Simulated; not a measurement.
# The 3-layer 1T-ZrS2 (AA) under a gate, part 2 of 3

Aim: charge, voltage and capacitance of the 3-layer 1T-ZrS2 (AA) in a field-effect set-up.

Plane-wave DFT, PBE-D3(BJ), built-in PAW.

So far. Step 2 (Relaxing the slab): The lattice constant a goes from 3.680 to 3.639 Å.

## 3. Gated layer, added electrons 0, start network

The slab is cut off from its images along the normal. A charged sheet stands for each gate, the layer takes the opposite charge, and a barrier ahead of the sheet keeps electrons from leaking to it. The uncharged case sets the zero; a dense mesh is needed because few carriers fill a small part of the zone.

The cell differs from the one that the last finished run ended in (c 61.952 → 59.883 Å).

File input.yaml:

```yaml
crystal:
  lattice:
    - [3.6393126796, 0.0, 0.0]
    - [-1.8196563398, 3.1517372329, 0.0]
    - [0.0, 0.0, 59.8834701075]
  atoms:
    - { symbol: S, position: [0.6666666667, 0.3333333333, 0.3799045038] }
    - { symbol: Zr, position: [0.0, 0.0, 0.404326442] }
    - { symbol: S, position: [0.3333333333, 0.6666666667, 0.4286974359] }
    - { symbol: S, position: [0.6666666667, 0.3333333333, 0.4756411064] }
    - { symbol: Zr, position: [0.0, 0.0, 0.5] }
    - { symbol: S, position: [0.3333333333, 0.6666666667, 0.5243588936] }
    - { symbol: S, position: [0.6666666667, 0.3333333333, 0.5713025641] }
    - { symbol: Zr, position: [0.0, 0.0, 0.595673558] }
    - { symbol: S, position: [0.3333333333, 0.6666666667, 0.6200954962] }
  periodic: [true, true, false]
  symmetry: { detect: true }
kpoints:
  mp_grid: { grid: [48, 48, 1] }
  band_path:
    path: [[0, 0, 0], [0.5, 0, 0], [0.33333333, 0.33333333, 0], [0, 0, 0]]
    npoints: 16
hamiltonian:
  xc: pbe
  dispersion: d3bj
scf:
  occupations: { method: fermi_dirac, width: 0.02585 }
  convergence: { dr2_threshold: 1.0e-10 }
output:
  forces: true
  eigenvalues: true
  dos: { projected: true, e_range: [-3, 3], de: 0.01 }
  write_potential: true
  write_density: true
  volumetric_format: npy
  elf: true
external_charges:
  - { charge: 0, barrier: 10, axis: 3, height: 40.633, sigma: 0.25 }
```

Started as:

```
> dft run input.yaml --threads 4 --pin off --max-ram 16384MiB --backend cpu --events-out ev --progress --plain --runs-dir out
```

Numbers of over 12 decimals in the logs are rounded to 6 here.

Log:

```text
[...]
Crystal: 9 atoms, lattice volume = 686.873 Å³
Basis set: ecut = 420 eV, 13245 PW (Γ), exchange–correlation on 50×50×810 points (8 copies of the dense FFT grid, shifted against one another)
Bands: 45, of which v1, the nominal top of the filled ones, is band 36 counted from 1 (35 counted from 0)
Symmetry: 6 space group operations
k-points: 217 of 2304 (time reversal used)
[...]
SCF iter   1: F=—  HF=-17980.692184 eV  |F-HF|=—  |Δ(HF+E_count)|=         —  Δρ=9.02e-4  dr2=2.92e-2  ethr=1.77e-3  ⟨swp⟩=12.9  Hψ=66281  notcnv=0  defer=23
[...]
SCF iter  13: F=-17980.693042 eV  HF=-17980.693042 eV  |F-HF|=2.02e-9  |Δ(HF+E_count)|=  4.37e-11  Δρ=5.80e-8  dr2=2.76e-11  ethr=1.00e-12  ⟨swp⟩=19.9  Hψ=90784  notcnv=0
SCF 1 converged in 13 iterations: F = -17980.693042 eV  dr2 = 2.76e-11
[...]
NSCF: frozen V_eff on 49 k-points
WARN: The output density's exchange-correlation potential varies sharply where the density is thin. Do not read a vacuum level from v_tot or v_xc, or from such a field of the output density. On a cell that repeats whose density bears no net charge and no dipole along the vacuum's axis use v_es (v_loc + v_h of the components); under efield.dipole_correction with no amplitude use v_es + v_field, which holds any externa [...]
SCF converged after 13 iterations
Free energy (F): -17980.693042 eV
[...]
Internal energy: -17980.693042 eV  (E = F + TS)
E sigma→0 (E₀):  -17980.693042 eV
Fermi energy:    -5.869964 eV
[...]
--- Forces (eV/Å), atoms and charges each counted from 1 ---
  atom   1  S      0.00000000     0.00000000    -0.00012186
  atom   2  Zr     0.00000000    -0.00000000     0.00025122
  atom   3  S      0.00000000    -0.00000000    -0.00118904
  atom   4  S      0.00000000     0.00000000     0.00109256
  atom   5  Zr     0.00000000     0.00000000     0.00000496
  atom   6  S      0.00000000    -0.00000000    -0.00110804
  atom   7  S      0.00000000     0.00000000     0.00103120
  atom   8  Zr     0.00000000     0.00000000    -0.00060011
  atom   9  S      0.00000000    -0.00000000    -0.00320501
  external charge   1     0.00000000     0.00000000     0.00384442
  max |Σ_I F_I| component, the external charges' with the atoms': 3.05e-7 eV/Å
--- Band table (eV; the first three rows and the last of 217) ---
  k-point 0: bands = [... 32 lower, -6.4195, -6.4195, -6.3653, -6.3653, -4.7405, -4.7405, -4.7140, -4.7140, ... 5 higher]
  k-point 1: bands = [... 32 lower, -6.4346, -6.4286, -6.3985, -6.3794, -4.7331, -4.7232, -4.7057, -4.6960, ... 5 higher]
  k-point 2: bands = [... 32 lower, -6.4998, -6.4777, -6.4216, -6.4198, -4.7149, -4.6852, -4.6729, -4.6694, ... 5 higher]
  k-point 216: bands = [... 32 lower, -8.1394, -8.1392, -8.0003, -7.7707, -3.9968, -3.9402, -3.9037, -3.3850, ... 5 higher]
```

It took 10 min on 4 threads of Arm Neoverse N1, shared host; peak memory 4.2 GiB; 40 min of CPU time.

Numbers from this step:

```
gap on the k-mesh                                                                   : 0.9734 eV
gap along the path                                                                  : 0.9734 eV
smallest direct gap along the path                                                  : 1.625 eV
gap, the smaller of path and mesh                                                   : 0.9734 eV
potential beyond the upper barrier and gate, less the barrier, from the Fermi level : 5.862 eV
```

Running mean over a fixed 2.5 Å (it still follows the layers) of the planar mean; beyond a gate it holds the 10 eV model barrier. Electron's electrostatic potential energy less the Fermi level against z:

```tsv
z (Å)	electron's electrostatic potential energy less the Fermi level (eV)
5	5.88
10	5.88
15	5.88
20	5.83
25	-8.00
30	-8.39
35	-8.33
40	8.32
45	15.9
50	15.9
55	15.9
```

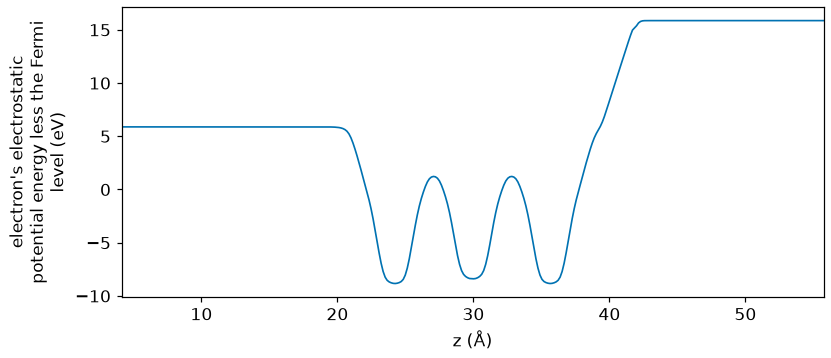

Electron's electrostatic potential energy less the Fermi level against z.

The density of states has structure finer than the step of the table below, so its rows give means over 0.25 eV, whole bins alone (the curve runs from -3 to 1.94 eV). Peaks (eV: height): -2.860: 20.5, -2.650: 16.5, -2.460: 14.8, -2.320: 12.0, -1.700: 12.9, -0.940: 8.60, 1.230: 9.56.

Table of density of states by energy, zero at the Fermi level of the run, which the smearing sets inside the gap; means over each step:

```tsv
energy (eV)	density of states (states/eV a cell)
-2.75	12.6
-2.50	12.0
-2.25	6.35
-2.00	6.78
-1.75	10.3
-1.50	9.06
-1.25	7.76
-1.00	4.99
-0.75	2.21
-0.50	1.31
-0.25	0
0.00	0
0.25	0
0.50	0.929
0.75	3.76
1.00	4.67
1.25	7.56
1.50	6.11
1.75	4.82
```

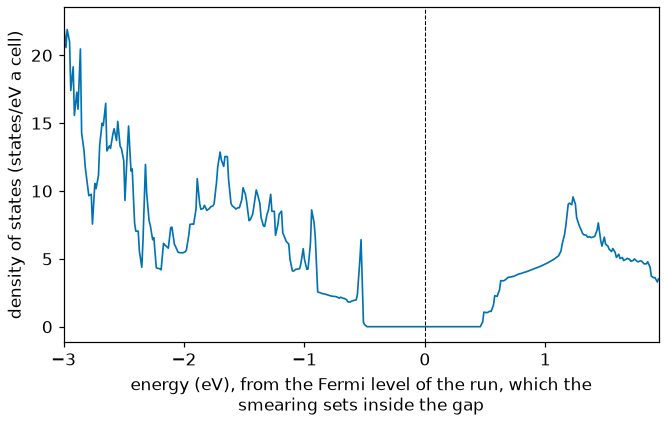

Density of states against energy.

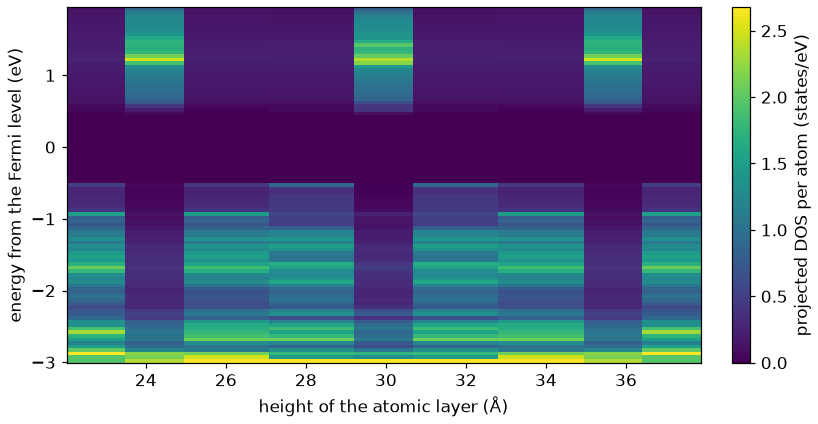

Projected DOS per atom over height of the atomic layer and energy from the Fermi level. Layers: S Zr S S Zr S S Zr S from below.

The electronic bands at the labelled points (eV, zero at the Fermi level of the run, which the smearing sets inside the gap):

```tsv
point	band 33	band 34	band 35	band 36	band 37	band 38	band 39	band 40
Γ	-0.55	-0.55	-0.50	-0.50	1.13	1.13	1.16	1.16
M	-1.62	-1.47	-1.36	-1.28	0.48	0.57	0.62	2.93
K	-2.27	-2.27	-2.13	-1.90	1.87	1.93	1.97	2.48
Γ	-0.55	-0.55	-0.50	-0.50	1.13	1.13	1.16	1.16
```

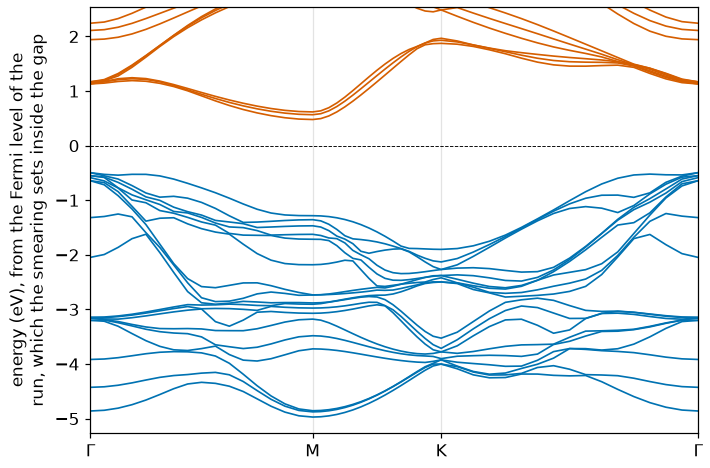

Electronic bands along the path; lines of filled and empty bands in two colours.

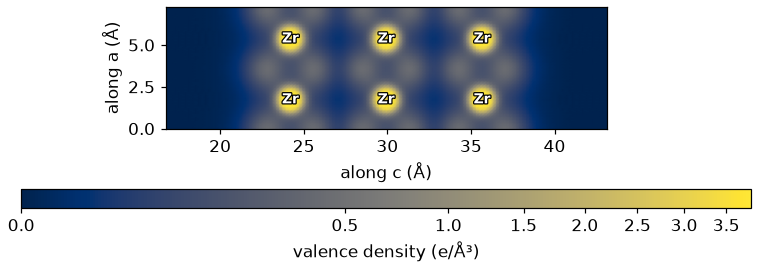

Valence density in the ca plane at fractional y = 0.000, with atoms of Zr within 0.2 Å of it. It is the smooth field of the valence electrons, not physical close to the nuclei. The map starts off the cell's origin, so that atoms lie inside it. The colour scale is stretched toward low values. The far vacuum is left out of the map.

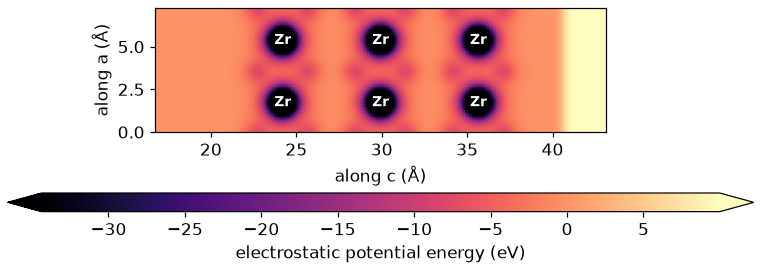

Electrostatic potential energy in the ca plane at fractional y = 0.000, with atoms of Zr within 0.2 Å of it. With pseudopotentials it is smooth inside the atoms' cores, unlike the true potential. The map starts off the cell's origin, so that atoms lie inside it. The far vacuum is left out of the map.

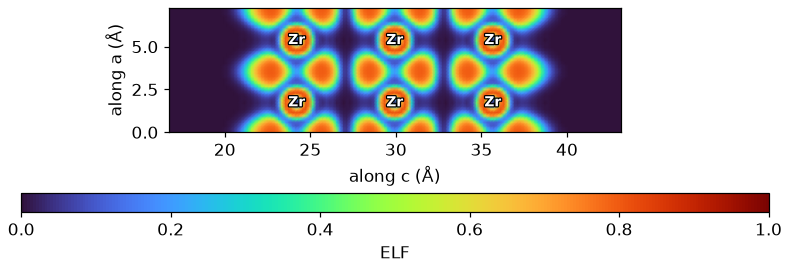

ELF in the ca plane at fractional y = 0.000, with atoms of Zr within 0.2 Å of it. It is the smooth field of the valence electrons, not physical close to the nuclei. The map starts off the cell's origin, so that atoms lie inside it. The far vacuum is left out of the map.

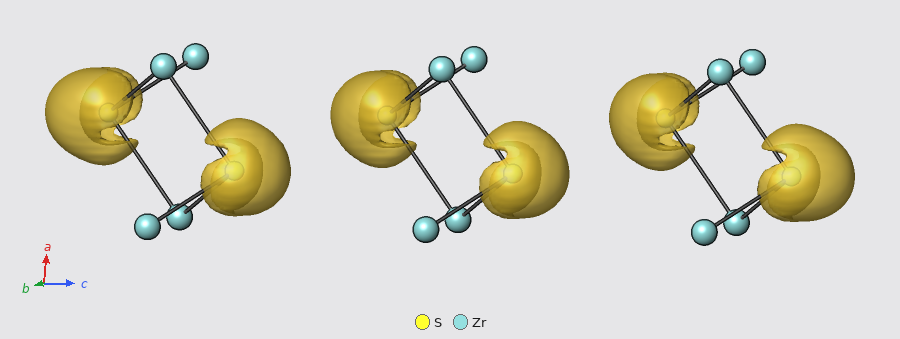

Surface of ELF = 0.84.

The gap, the smaller of path and mesh, is 0.973 eV.

## 4. Gated layer, added electrons 1×10¹³ per cm², start atoms

Changes to input.yaml since step 3:

```diff
@@ -17,7 +17,5 @@
   symmetry: { detect: true }
+total_charge: -0.01147
 kpoints:
   mp_grid: { grid: [48, 48, 1] }
-  band_path:
-    path: [[0, 0, 0], [0.5, 0, 0], [0.33333333, 0.33333333, 0], [0, 0, 0]]
-    npoints: 16
 hamiltonian:
@@ -31,3 +29,2 @@
   eigenvalues: true
-  dos: { projected: true, e_range: [-3, 3], de: 0.01 }
   write_potential: true
@@ -35,4 +32,4 @@
   volumetric_format: npy
-  elf: true
 external_charges:
   - { charge: 0, barrier: 10, axis: 3, height: 40.633, sigma: 0.25 }
+  - { charge: 0.01147, axis: 3, height: 42.133, sigma: 0.5 }
```

Log:

```text
[...]
Crystal: 9 atoms, lattice volume = 686.873 Å³
Basis set: ecut = 420 eV, 13245 PW (Γ), exchange–correlation on 50×50×810 points (8 copies of the dense FFT grid, shifted against one another)
Bands: 46, of which v1, the nominal top of the filled ones, is band 36 counted from 1 (35 counted from 0)
Symmetry: 6 space group operations
k-points: 217 of 2304 (time reversal used)
[...]
SCF iter   1: F=—  HF=-17983.135889 eV  |F-HF|=—  |Δ(HF+E_count)|=         —  Δρ=2.75e-2  dr2=8.17e0  ethr=3.10e-3  ⟨swp⟩=13.3  Hψ=71914  notcnv=0  defer=2
[...]
SCF iter  16: F=-17980.751093 eV  HF=-17980.751093 eV  |F-HF|=1.39e-9  |Δ(HF+E_count)|=   3.71e-9  Δρ=5.88e-8  dr2=3.43e-11  ethr=1.00e-12  ⟨swp⟩=26.7  Hψ=89684  notcnv=0
SCF 1 converged in 16 iterations: F = -17980.751093 eV  dr2 = 3.43e-11
[...]
SCF converged after 16 iterations
Free energy (F): -17980.751093 eV
[...]
Internal energy: -17980.750183 eV  (E = F + TS)
E sigma→0 (E₀):  -17980.750638 eV
Entropy (-TS):   -0.000910 eV (-0.101 meV/atom)
Fermi energy:    -5.043547 eV
[...]
--- Forces (eV/Å), atoms and charges each counted from 1 ---
  atom   1  S      0.00000000     0.00000000     0.00000553
  atom   2  Zr     0.00000000    -0.00000000    -0.00221058
  atom   3  S      0.00000000    -0.00000000     0.00121424
  atom   4  S      0.00000000     0.00000000     0.00426692
  atom   5  Zr     0.00000000     0.00000000    -0.01387564
  atom   6  S      0.00000000    -0.00000000     0.00976418
  atom   7  S      0.00000000     0.00000000     0.01473812
  atom   8  Zr     0.00000000     0.00000000    -0.04893347
  atom   9  S      0.00000000    -0.00000000     0.03176310
  external charge   1     0.00000000     0.00000000     0.00430727
  external charge   2     0.00000000     0.00000000    -0.00103755
  max |Σ_I F_I| component, the external charges' with the atoms': 2.12e-6 eV/Å
--- Band table (eV; the first three rows and the last of 217) ---
  k-point 0: bands = [... 32 lower, -6.0561, -6.0561, -5.9743, -5.9743, -4.3879, -4.3879, -4.3355, -4.3355, ... 6 higher]
  k-point 1: bands = [... 32 lower, -6.0711, -6.0599, -6.0063, -5.9885, -4.3799, -4.3701, -4.3274, -4.3178, ... 6 higher]
  k-point 2: bands = [... 32 lower, -6.1139, -6.1135, -6.0424, -6.0293, -4.3603, -4.3188, -4.3074, -4.2683, ... 6 higher]
  k-point 216: bands = [... 32 lower, -7.7582, -7.7487, -7.6338, -7.3874, -3.6307, -3.5680, -3.5085, -3.0143, ... 6 higher]
```

Run time: 11 min. Hardware: 4 threads; peak memory 4.3 GiB; 43 min of CPU time.

Numbers from this step:

| Quantity | Value |
| --- | --- |
| energy at zero smearing | -17980.7506 eV |
| potential beyond the upper barrier and gate, less the barrier, from the Fermi level | 4.626 eV |

Against the uncharged case this takes +1.24 V.

## 5. Gated layer, added electrons 3×10¹³ per cm², start atoms

Changes to input.yaml since step 4:

```diff
@@ -17,3 +17,3 @@
   symmetry: { detect: true }
-total_charge: -0.01147
+total_charge: -0.03441
 kpoints:
@@ -34,2 +34,2 @@
   - { charge: 0, barrier: 10, axis: 3, height: 40.633, sigma: 0.25 }
-  - { charge: 0.01147, axis: 3, height: 42.133, sigma: 0.5 }
+  - { charge: 0.03441, axis: 3, height: 42.133, sigma: 0.5 }
```

Log:

```text
[...]
Crystal: 9 atoms, lattice volume = 686.873 Å³
Basis set: ecut = 420 eV, 13245 PW (Γ), exchange–correlation on 50×50×810 points (8 copies of the dense FFT grid, shifted against one another)
Bands: 46, of which v1, the nominal top of the filled ones, is band 36 counted from 1 (35 counted from 0)
Symmetry: 6 space group operations
k-points: 217 of 2304 (time reversal used)
[...]
--- Band table (eV; the first three rows and the last of 217) ---
  k-point 0: bands = [... 32 lower, -5.3188, -5.3188, -5.2202, -5.2202, -3.6739, -3.6739, -3.5827, -3.5827, ... 6 higher]
  k-point 1: bands = [... 32 lower, -5.3339, -5.3244, -5.2522, -5.2345, -3.6659, -3.6561, -3.5747, -3.5650, ... 6 higher]
  k-point 2: bands = [... 32 lower, -5.3768, -5.3642, -5.3011, -5.2754, -3.6463, -3.6048, -3.5550, -3.5139, ... 6 higher]
  k-point 216: bands = [... 32 lower, -7.0104, -6.9965, -6.9043, -6.6407, -2.9111, -2.8199, -2.7527, -2.2863, ... 6 higher]
[key lines of the parts left out:]
SCF converged after 17 iterations
Free energy (F): -17980.842046 eV
Fermi energy:    -4.286413 eV
```

Wall time 11 min (4 threads); peak memory 4.3 GiB.

Against the uncharged case this takes +2.75 V.

## 6. Gated layer, added electrons 6×10¹³ per cm², start atoms

Changes to input.yaml since step 5:

```diff
@@ -17,3 +17,3 @@
   symmetry: { detect: true }
-total_charge: -0.03441
+total_charge: -0.068821
 kpoints:
@@ -34,2 +34,2 @@
   - { charge: 0, barrier: 10, axis: 3, height: 40.633, sigma: 0.25 }
-  - { charge: 0.03441, axis: 3, height: 42.133, sigma: 0.5 }
+  - { charge: 0.068821, axis: 3, height: 42.133, sigma: 0.5 }
```

Log:

```text
[...]
Crystal: 9 atoms, lattice volume = 686.873 Å³
Basis set: ecut = 420 eV, 13245 PW (Γ), exchange–correlation on 50×50×810 points (8 copies of the dense FFT grid, shifted against one another)
Bands: 46, of which v1, the nominal top of the filled ones, is band 36 counted from 1 (35 counted from 0)
Symmetry: 6 space group operations
k-points: 217 of 2304 (time reversal used)
[...]
--- Band table (eV; the first three rows and the last of 217) ---
  k-point 0: bands = [... 32 lower, -4.2219, -4.2219, -4.1156, -4.1156, -2.5974, -2.5974, -2.4783, -2.4783, ... 6 higher]
  k-point 1: bands = [... 32 lower, -4.2371, -4.2337, -4.1478, -4.1299, -2.5895, -2.5797, -2.4703, -2.4606, ... 6 higher]
  k-point 2: bands = [... 32 lower, -4.2803, -4.2645, -4.2074, -4.1710, -2.5705, -2.5287, -2.4508, -2.4096, ... 6 higher]
  k-point 216: bands = [... 32 lower, -5.9091, -5.8927, -5.8200, -5.5409, -1.8333, -1.7171, -1.6472, -1.2064, ... 6 higher]
[key lines of the parts left out:]
SCF converged after 16 iterations
Free energy (F): -17980.918795 eV
Fermi energy:    -3.181364 eV
```

Wall time 11 min (4 threads); peak memory 4.3 GiB.

Against the uncharged case this takes +4.96 V.

## 7. Gated layer, added electrons 10×10¹³ per cm², start atoms

Changes to input.yaml since step 6:

```diff
@@ -17,3 +17,3 @@
   symmetry: { detect: true }
-total_charge: -0.068821
+total_charge: -0.114702
 kpoints:
@@ -34,2 +34,2 @@
   - { charge: 0, barrier: 10, axis: 3, height: 40.633, sigma: 0.25 }
-  - { charge: 0.068821, axis: 3, height: 42.133, sigma: 0.5 }
+  - { charge: 0.114702, axis: 3, height: 42.133, sigma: 0.5 }
```

Log:

```text
[...]
Crystal: 9 atoms, lattice volume = 686.873 Å³
Basis set: ecut = 420 eV, 13245 PW (Γ), exchange–correlation on 50×50×810 points (8 copies of the dense FFT grid, shifted against one another)
Bands: 46, of which v1, the nominal top of the filled ones, is band 36 counted from 1 (35 counted from 0)
Symmetry: 6 space group operations
k-points: 217 of 2304 (time reversal used)
[...]
--- Band table (eV; the first three rows and the last of 217) ---
  k-point 0: bands = [... 32 lower, -2.7883, -2.7883, -2.6776, -2.6776, -1.1822, -1.1822, -1.0402, -1.0402, ... 6 higher]
  k-point 1: bands = [... 32 lower, -2.8070, -2.8035, -2.7100, -2.6919, -1.1747, -1.1647, -1.0323, -1.0226, ... 6 higher]
  k-point 2: bands = [... 32 lower, -2.8470, -2.8328, -2.7791, -2.7331, -1.1565, -1.1142, -1.0128, -0.9716, ... 6 higher]
  k-point 216: bands = [... 32 lower, -4.4732, -4.4552, -4.3996, -4.1067, -0.4187, -0.2800, -0.2087, 0.2052, ... 6 higher]
[key lines of the parts left out:]
SCF converged after 20 iterations
Free energy (F): -17980.912415 eV
Fermi energy:    -1.740715 eV
```

Run time: 12 min. Hardware: 4 threads; peak memory 4.3 GiB.

Against the uncharged case this takes +7.84 V.

## 8. Gated layer, added electrons -1×10¹³ per cm², start atoms

Changes to input.yaml since step 7:

```diff
@@ -17,3 +17,3 @@
   symmetry: { detect: true }
-total_charge: -0.114702
+total_charge: 0.01147
 kpoints:
@@ -34,2 +34,2 @@
   - { charge: 0, barrier: 10, axis: 3, height: 40.633, sigma: 0.25 }
-  - { charge: 0.114702, axis: 3, height: 42.133, sigma: 0.5 }
+  - { charge: -0.01147, axis: 3, height: 42.133, sigma: 0.5 }
```

Log:

```text
[...]
Crystal: 9 atoms, lattice volume = 686.873 Å³
Basis set: ecut = 420 eV, 13245 PW (Γ), exchange–correlation on 50×50×810 points (8 copies of the dense FFT grid, shifted against one another)
Bands: 45, of which v1, the nominal top of the filled ones, is band 36 counted from 1 (35 counted from 0)
Symmetry: 6 space group operations
k-points: 217 of 2304 (time reversal used)
[...]
--- Band table (eV; the first three rows and the last of 217) ---
  k-point 0: bands = [... 32 lower, -6.8114, -6.8114, -6.7131, -6.7131, -5.1463, -5.1463, -5.1191, -5.1191, ... 5 higher]
  k-point 1: bands = [... 32 lower, -6.8261, -6.8186, -6.7448, -6.7276, -5.1386, -5.1288, -5.1102, -5.1008, ... 5 higher]
  k-point 2: bands = [... 32 lower, -6.8682, -6.8615, -6.7936, -6.7692, -5.1198, -5.0884, -5.0780, -5.0484, ... 5 higher]
  k-point 216: bands = [... 32 lower, -8.5168, -8.4919, -8.3714, -8.1457, -4.3968, -4.3345, -4.2446, -3.7813, ... 5 higher]
[key lines of the parts left out:]
SCF converged after 17 iterations
Free energy (F): -17980.616534 eV
Fermi energy:    -6.698324 eV
```

The job ended after 11 min (4 threads; peak memory 4.4 GiB).

Against the uncharged case this takes -1.25 V.

[end of part 2 of 3]

[Logs are printed without paths, hosts, clocks, repeated set-up lines and the standing remarks that a program may print on its own settings, such as how far it seeks lower states.]

[Hosts, paths, dates, database ids (printed as entryN), source tags and the programs' standing remarks are cut or masked in the printed files.]

[Maps of the electrostatic potential energy from the program leave out the sawtooth potential of an applied field or a dipole correction, so their vacuum need not be flat; planar profiles and work functions include it.]
